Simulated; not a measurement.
# wB97X/STO-3G run of H2O3 (trioxidane)

What is the electronic atomisation energy of H2O3 (trioxidane) at wB97X/STO-3G? 

The results are computed with an electronic-structure code.

**1. The structure to begin with**

H2O3: 5 atoms, total charge 0, spin state singlet. SMILES: `OOO`. The coordinates come from a GFN2-xTB relaxation. This is a higher conformer, about 11 kJ/mol above the lowest found by a separate search.

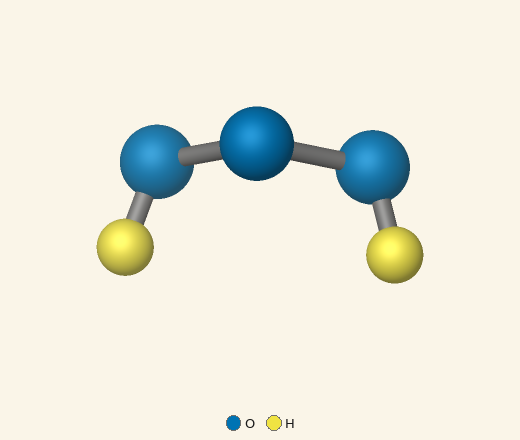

Viewed from a chosen angle; oxygen blue, hydrogen yellow.

**2. A single-point energy at wB97X/STO-3G**

The input, input.yaml:

```yaml
crystal:
  periodic: [false, false, false]
  atoms:
    - {symbol: O, position_ang: [-0.984020, -0.692710, -0.137760]}
    - {symbol: O, position_ang: [-0.127030, -0.049090, 0.747210]}
    - {symbol: O, position_ang: [1.176430, -0.056790, 0.262120]}
    - {symbol: H, position_ang: [-1.378730, -0.001520, -0.695970]}
    - {symbol: H, position_ang: [1.313340, 0.800110, -0.175600]}
basis:
  gaussian:
    orbitals: STO-3G
accuracy: high
hamiltonian:
  xc: {name: wB97X}
```

Started as:

```sh
$ dft run input.yaml --threads 1 --pin off --max-ram 2610MiB --events-out events.jsonl --progress --plain --runs-dir runs
```

The log of the run:

```text
Warning: RAYON_NUM_THREADS=1 ignored (pool sized by the plan → 1); use --threads N
Functional definition: wB97X
  name "wB97X"
  parameter omega = 0.3/bohr
  parameter cx = 0.157706
  parameter cx1 = 0.726479
  parameter cx2 = 1.04760
  parameter cx3 = -5.70635
  parameter cx4 = 13.2794
  parameter css1 = -4.33879
  parameter css2 = 18.2308
  parameter css3 = -31.7430
  parameter css4 = 17.2901
  parameter cos1 = 2.37031
  parameter cos2 = -11.3995
  parameter cos3 = 6.58405
  parameter cos4 = -3.78132
  exchange = spin_sum(e_x_unif_sr(omega)*poly(b97_u_x, 1 - cx, cx1, cx2, cx3, cx4)) + cx*exact_x_sr(omega)
      + exact_x_lr(omega)
  correlation = spin_sum(e_c_pw_same_spin*poly(b97_u_same, 1, css1, css2, css3, css4))
      + integral(e_c_pw_opposite_spin*poly(b97_u_opposite, 1, cos1, cos2, cos3, cos4))
297 factors; integrals over basis functions are off by at most 2.6e-8 eV
129 factors; integrals over basis functions are off by at most 7.3e-10 eV
mean field evaluation 1: about -6082.5530 eV, gradient 1.5e1 eV
mean field evaluation 2: about -6083.2895 eV, gradient 7.5e0 eV
mean field evaluation 4: about -6083.4440 eV, gradient 1.7e-1 eV
mean field evaluation 8: about -6083.4310 eV, gradient 8.4e-3 eV
mean field evaluation 16: about -6083.4310 eV, gradient 4.6e-7 eV
mean field -6083.43099772 eV, -223.5619656687 hartree, gradient 7.1e-8 eV, S^2 0.000000; 0 other end points of the search recorded, 0 dependent functions left out
reference -6083.43099649 eV, -223.5619656232 hartree; 13, 13 occupied and 4, 4 virtual orbitals, 297 factors
Total energy: -6083.43099649 eV, -223.5619656232 hartree
```

Wall time 7.8 s (1 thread of Intel Xeon Platinum 8259CL at 2.50GHz (Skylake/Cascade Lake), shared host); peak memory 0.23 GiB.

**3. The H atom at the same level**

The input, input.yaml:

```yaml
crystal:
  periodic: [false, false, false]
  atoms:
    - symbol: H
      position_ang: [0.000000, 0.000000, 0.000000]
basis:
  gaussian:
    orbitals: STO-3G
magnetization:
  spin_polarized: true
  initial_magnetization: 1
hamiltonian:
  xc: {name: wB97X}
accuracy: high
```

Run the same way, it converges to -0.46692 Eh (log not shown).

**4. The O atom, same level**

The input, run.yaml:

```yaml
crystal:
  periodic: [false, false, false]
  atoms:
    - {symbol: O, position_ang: [0.000000, 0.000000, 0.000000]}
basis:
  gaussian: {orbitals: STO-3G}
accuracy: high
hamiltonian: {xc: {name: wB97X}}
magnetization: {spin_polarized: true, initial_magnetization: 2}
```

Run the same way, it converges to -74.03628 Eh (log not shown).

**5. Outcome**

At wB97X/STO-3G:

```
                     quantity          value
       molecule: total energy  -223.56197 Eh
         H atom: total energy    -0.46692 Eh
                 H atom: ⟨S²⟩          0.750
         O atom: total energy   -74.03628 Eh
                 O atom: ⟨S²⟩          2.000
electronic atomisation energy      14.131 eV
```

In words: Taking the molecule apart into free atoms costs 14.13 eV (326 kcal/mol), before zero-point energy and without spin-orbit coupling. In a minimal basis such a difference can be off by several eV, whatever the method.
